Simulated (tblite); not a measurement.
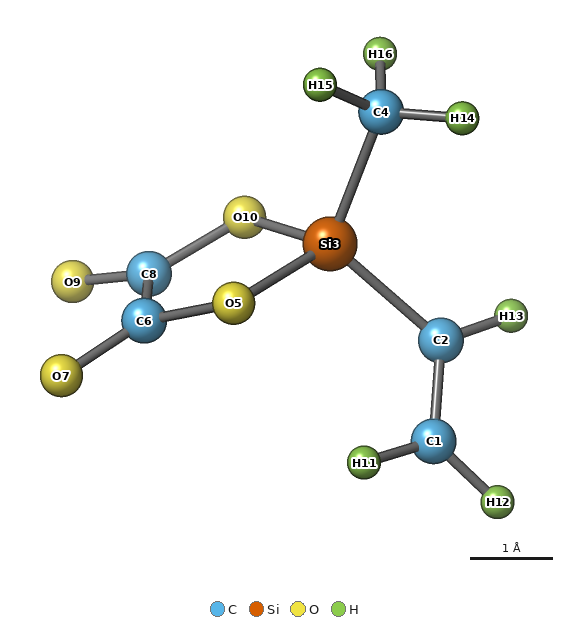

Figure 1. The input geometry (ball-and-stick view, seen on its broad side; atoms are numbered from 1 in the order of the input).

# C5H6O4Si: geometry relaxation (part 1 of 2)

C5H6O4Si, SMILES C=C[Si]1(C)OC(=O)C(=O)O1, computed with GFN2-xTB geometry optimisation, gas phase (tblite 0.8.0).

### Input
```
{"job": {"kind": "relax", "xc": "GFN2-xTB", "basis": "xTB"}, "charge": 0, "multiplicity": 1}
C     -1.623800     1.831500    -0.408300
C     -1.499500     0.560800    -0.771300
Si    -0.157200    -0.432600     0.020700
C     -0.751300    -2.055700     0.664900
O      0.707600     0.496900     1.208600
C      1.924700     0.765300     0.619800
O      2.763800     1.574500     1.162700
C      2.191200     0.090200    -0.604300
O      3.275300     0.219500    -1.273300
O      1.171300    -0.743700    -1.040600
H     -0.944400     2.228200     0.331900
H     -2.410600     2.469300    -0.836400
H     -2.183500     0.121800    -1.501200
H     -1.817400    -2.051800     0.883300
H     -0.152300    -2.244000     1.598300
H     -0.501600    -2.821200    -0.066100
```

The first line tells a small driver script what to run in tblite; the rest is the geometry in Å.

Launch command:
```bash
OMP_NUM_THREADS=1 python <driver script> task.json out
```

### What the program printed
```
step      E/eV     max force
  0    -864.22376    7.014
  1    -864.62606    8.214
  2    -865.14620    1.949
  3    -865.22530    0.743
  4    -865.27927    0.774
  5    -865.30796    0.866
  6    -865.34147    0.460
  7    -865.35934    0.620
  8    -865.37606    0.558
  9    -865.38375    0.284
 10    -865.38698    0.174
 11    -865.38998    0.247
 12    -865.39486    0.269
 13    -865.39867    0.159
 14    -865.40022    0.081
 15    -865.40133    0.094
 16    -865.40226    0.104
 17    -865.40333    0.107
 18    -865.40438    0.094
 19    -865.40529    0.066
 20    -865.40610    0.075
 21    -865.40707    0.091
 22    -865.40835    0.120
 23    -865.40974    0.104
 24    -865.41076    0.079
 25    -865.41135    0.059
 26    -865.41184    0.051
 27    -865.41241    0.067
 28    -865.41299    0.078
 29    -865.41355    0.077
 30    -865.41418    0.077
 31    -865.41505    0.080
 32    -865.41609    0.109
 33    -865.41693    0.101
 34    -865.41742    0.053
 35    -865.41776    0.042
 36    -865.41811    0.048
 37    -865.41840    0.043
 38    -865.41859    0.026
 39    -865.41871    0.028
 40    -865.41880    0.034
 41    -865.41889    0.025
 42    -865.41895    0.016
 43    -865.41900    0.016
 44    -865.41905    0.023
 45    -865.41912    0.033
 46    -865.41919    0.033
 47    -865.41926    0.022
 48    -865.41932    0.020
 49    -865.41939    0.024
 50    -865.41947    0.031
 51    -865.41956    0.029
 52    -865.41962    0.017
 53    -865.41969    0.018
 54    -865.41977    0.028
 55    -865.41989    0.032
 56    -865.42001    0.027
 57    -865.42010    0.022
 58    -865.42015    0.023
 59    -865.42018    0.020
 60    -865.42021    0.016
 61    -865.42025    0.014
 62    -865.42028    0.015
 63    -865.42031    0.015
 64    -865.42034    0.011
 65    -865.42037    0.010
 66    -865.42039    0.011
 67    -865.42041    0.011
 68    -865.42045    0.017
 69    -865.42050    0.026
 70    -865.42058    0.032
 71    -865.42065    0.028
 72    -865.42070    0.016
 73    -865.42075    0.020
 74    -865.42081    0.026
 75    -865.42087    0.022
 76    -865.42094    0.020
 77    -865.42099    0.022
 78    -865.42105    0.026
 79    -865.42114    0.039
 80    -865.42126    0.041
 81    -865.42141    0.030
 82    -865.42151    0.026
 83    -865.42158    0.020
 84    -865.42163    0.019
 85    -865.42167    0.018
 86    -865.42171    0.012
 87    -865.42174    0.012
 88    -865.42177    0.015
 89    -865.42182    0.015
 90    -865.42188    0.021
 91    -865.42198    0.031
 92    -865.42211    0.032
 93    -865.42224    0.037
 94    -865.42226    0.068
 95    -865.42258    0.059
 96    -865.42243    0.083
 97    -865.42335    0.037
 98    -865.42384    0.046
 99    -865.42444    0.117
100    -865.42536    0.052
101    -865.42558    0.045
102    -865.42573    0.043
103    -865.42589    0.040
104    -865.42596    0.031
105    -865.42601    0.024
106    -865.42605    0.021
107    -865.42608    0.017
108    -865.42612    0.019
109    -865.42618    0.027
110    -865.42628    0.029
111    -865.42640    0.037
112    -865.42654    0.035
113    -865.42657    0.066
114    -865.42669    0.024
115    -865.42675    0.022
116    -865.42688    0.041
117    -865.42695    0.009
```

### Trajectory as extended XYZ (Å, eV, eV/Å), 14 of the 118 frames kept, from step=0 to step=117
```
16
Properties=species:S:1:pos:R:3:forces:R:3 step=0 energy=-864.22376
C    -1.6238    1.8315   -0.4083   -0.6480   0.3690  -0.3790
C    -1.4995    0.5608   -0.7713   -0.2390   0.4990  -0.3730
Si   -0.1572   -0.4326    0.0207    0.9410  -0.0010  -0.1420
C    -0.7513   -2.0557    0.6649    0.7310  -0.6300   1.1370
O     0.7076    0.4969    1.2086    1.2610  -0.4650  -2.4860
C     1.9247    0.7653    0.6198    2.0400   4.3200   5.1360
O     2.7638    1.5745    1.1627   -3.7310  -3.4690  -2.2190
C     2.1912    0.0902   -0.6043    3.7620  -1.7000  -5.4320
O     3.2753    0.2195   -1.2733   -4.6580  -0.6210   2.8220
O     1.1713   -0.7437   -1.0406    0.6910   2.0320   1.8440
H    -0.9444    2.2282    0.3319   -0.2640   0.3120  -0.1520
H    -2.4106    2.4693   -0.8364    0.5400  -0.2220   0.4160
H    -2.1835    0.1218   -1.5012    0.3050   0.1140   0.2870
H    -1.8174   -2.0518    0.8833    0.3410  -0.1460   0.0150
H    -0.1523   -2.2440    1.5983   -0.8430  -0.2660  -0.7050
H    -0.5016   -2.8212   -0.0661   -0.2300  -0.1260   0.2310
16
Properties=species:S:1:pos:R:3:forces:R:3 step=9 energy=-865.38375
C    -1.6480    1.8694   -0.4224   -0.0170   0.1680   0.0260
C    -1.4732    0.6073   -0.7860   -0.0040  -0.0670   0.0630
Si   -0.1360   -0.4518   -0.0068    0.0750  -0.0240   0.0360
C    -0.7001   -2.0993    0.7044   -0.0230  -0.0390  -0.0010
O     0.7216    0.4950    1.0747   -0.0540  -0.0230   0.0270
C     1.9510    0.8051    0.6679    0.0930   0.1070  -0.0180
O     2.6746    1.5615    1.2414   -0.0700  -0.2230  -0.1610
C     2.2459    0.0730   -0.6663    0.0560   0.0820  -0.0590
O     3.2403    0.1508   -1.3192   -0.0590   0.0140   0.2020
O     1.1814   -0.6492   -1.0156   -0.0160  -0.0110  -0.0540
H    -0.9948    2.3191    0.3082   -0.0260   0.0860  -0.0270
H    -2.4240    2.5044   -0.8162   -0.0550  -0.0490  -0.0580
H    -2.1490    0.1354   -1.4872    0.0240   0.1040  -0.0330
H    -1.7659   -2.0675    0.8983   -0.0230   0.0030   0.0210
H    -0.2051   -2.3577    1.6353    0.0600  -0.0400  -0.0240
H    -0.5262   -2.8864   -0.0218    0.0380  -0.0880   0.0590
16
Properties=species:S:1:pos:R:3:forces:R:3 step=18 energy=-865.40438
C    -1.6553    1.8950   -0.4210   -0.0010   0.0210  -0.0440
C    -1.4668    0.6283   -0.7679   -0.0160   0.0050   0.0220
Si   -0.1400   -0.4631   -0.0114    0.0630   0.0170   0.0440
C    -0.6872   -2.1211    0.7070   -0.0040   0.0100  -0.0020
O     0.7139    0.4846    1.0746    0.0320  -0.0110   0.0250
C     1.9413    0.7968    0.6613    0.0160  -0.0420  -0.0290
O     2.6883    1.5303    1.2305   -0.0780  -0.0490   0.0190
C     2.2354    0.0769   -0.6710    0.0040   0.0120   0.0150
O     3.2534    0.1472   -1.2849   -0.0420  -0.0470  -0.0160
O     1.1688   -0.6343   -1.0418    0.0280   0.0200   0.0030
H    -1.0222    2.3855    0.2998   -0.0130   0.0030   0.0190
H    -2.4444    2.4909   -0.8473   -0.0370   0.0450  -0.0280
H    -2.1351    0.1776   -1.4882   -0.0190  -0.0050  -0.0210
H    -1.7513   -2.0821    0.9118   -0.0140  -0.0180   0.0230
H    -0.1839   -2.3744    1.6363    0.0450   0.0270  -0.0250
H    -0.5227   -2.9292    0.0008    0.0370   0.0130  -0.0050
16
Properties=species:S:1:pos:R:3:forces:R:3 step=27 energy=-865.41241
C    -1.6751    1.9245   -0.4385   -0.0040  -0.0050  -0.0070
C    -1.4775    0.6526   -0.7602   -0.0030  -0.0220  -0.0160
Si   -0.1564   -0.4516   -0.0084    0.0460   0.0140   0.0290
C    -0.6691   -2.1212    0.7061    0.0210   0.0030   0.0050
O     0.7212    0.4467    1.0967    0.0070   0.0660  -0.0080
C     1.9447    0.7659    0.6758   -0.0200  -0.0510  -0.0360
O     2.6894    1.4950    1.2524    0.0000  -0.0430   0.0010
C     2.2264    0.0614   -0.6699   -0.0420   0.0100   0.0430
O     3.2453    0.1129   -1.2838   -0.0100  -0.0100  -0.0010
O     1.1440   -0.6185   -1.0521    0.0120   0.0330   0.0060
H    -1.0661    2.4284    0.2934    0.0140   0.0050   0.0100
H    -2.4578    2.5092   -0.8936   -0.0140   0.0270  -0.0040
H    -2.1313    0.1953   -1.4900   -0.0240  -0.0090  -0.0300
H    -1.7280   -2.1155    0.9404    0.0150  -0.0120   0.0100
H    -0.1262   -2.3493    1.6197   -0.0010  -0.0180   0.0150
H    -0.4910   -2.9268    0.0004    0.0030   0.0130  -0.0180
16
Properties=species:S:1:pos:R:3:forces:R:3 step=36 energy=-865.41811
C    -1.6946    1.9408   -0.4601   -0.0110  -0.0010   0.0220
C    -1.4995    0.6649   -0.7672    0.0050  -0.0140  -0.0040
Si   -0.1802   -0.4274    0.0070    0.0390  -0.0020  -0.0040
C    -0.6384   -2.1173    0.7153   -0.0070   0.0060  -0.0070
O     0.7067    0.4759    1.0999    0.0200   0.0250  -0.0180
C     1.9473    0.7407    0.6899   -0.0170  -0.0190  -0.0280
O     2.7249    1.4209    1.2822   -0.0050  -0.0110   0.0310
C     2.2065    0.0471   -0.6635   -0.0300   0.0260   0.0270
O     3.2285    0.0794   -1.2739   -0.0020  -0.0210  -0.0200
O     1.1062   -0.5933   -1.0557    0.0290   0.0030   0.0180
H    -1.0947    2.4426    0.2804    0.0220   0.0150   0.0200
H    -2.4648    2.5334   -0.9266   -0.0140  -0.0060  -0.0270
H    -2.1381    0.2030   -1.5082   -0.0190  -0.0040  -0.0030
H    -1.6915   -2.1477    0.9708   -0.0120  -0.0080   0.0070
H    -0.0733   -2.3549    1.6139    0.0100   0.0160  -0.0190
H    -0.4529   -2.8991   -0.0156   -0.0060  -0.0080   0.0050
16
Properties=species:S:1:pos:R:3:forces:R:3 step=45 energy=-865.41912
C    -1.6998    1.9421   -0.4606   -0.0010   0.0070  -0.0070
C    -1.5044    0.6659   -0.7668    0.0020  -0.0040  -0.0070
Si   -0.1826   -0.4230    0.0057    0.0140  -0.0040  -0.0070
C    -0.6347   -2.1149    0.7136    0.0000   0.0040   0.0030
O     0.7017    0.4899    1.0928    0.0110   0.0020  -0.0070
C     1.9484    0.7387    0.6921   -0.0100  -0.0310  -0.0050
O     2.7329    1.3976    1.2994    0.0000   0.0020   0.0020
C     2.2057    0.0469   -0.6627   -0.0150   0.0040   0.0190
O     3.2272    0.0719   -1.2742    0.0080   0.0030  -0.0030
O     1.1050   -0.5930   -1.0537    0.0120   0.0090   0.0030
H    -1.1001    2.4478    0.2781    0.0070   0.0010   0.0070
H    -2.4674    2.5313   -0.9357   -0.0210   0.0080  -0.0010
H    -2.1445    0.2046   -1.5070   -0.0090  -0.0080   0.0000
H    -1.6851   -2.1531    0.9799    0.0000   0.0100   0.0040
H    -0.0580   -2.3470    1.6060    0.0030  -0.0050  -0.0050
H    -0.4517   -2.8967   -0.0182   -0.0020   0.0030   0.0050
16
Properties=species:S:1:pos:R:3:forces:R:3 step=54 energy=-865.41977
C    -1.7082    1.9420   -0.4647    0.0080  -0.0010  -0.0080
C    -1.5087    0.6668   -0.7731   -0.0040  -0.0180   0.0060
Si   -0.1805   -0.4190   -0.0064    0.0130  -0.0150   0.0070
C    -0.6318   -2.1073    0.7119    0.0000  -0.0060   0.0020
O     0.6982    0.4938    1.0850    0.0180   0.0010  -0.0020
C     1.9513    0.7288    0.6978   -0.0040  -0.0160  -0.0040
O     2.7388    1.3741    1.3159    0.0000   0.0060   0.0060
C     2.2132    0.0440   -0.6591   -0.0200   0.0190   0.0070
O     3.2360    0.0762   -1.2682    0.0030  -0.0150  -0.0020
O     1.1132   -0.5930   -1.0577    0.0030   0.0180   0.0030
H    -1.1019    2.4495    0.2675    0.0070   0.0090   0.0000
H    -2.4842    2.5276   -0.9312   -0.0140   0.0000   0.0060
H    -2.1585    0.1993   -1.5008    0.0000  -0.0010  -0.0150
H    -1.6786   -2.1377    0.9937    0.0060   0.0020   0.0040
H    -0.0428   -2.3421    1.5957   -0.0020   0.0110   0.0020
H    -0.4629   -2.8941   -0.0178   -0.0130   0.0070  -0.0120
```

The GFN2-xTB geometry optimisation behind this (16 atoms in its input) took 0.91 s on one thread of Arm Neoverse V1, with a peak memory of 0.18 GiB. The host was shared, so the time is rough.
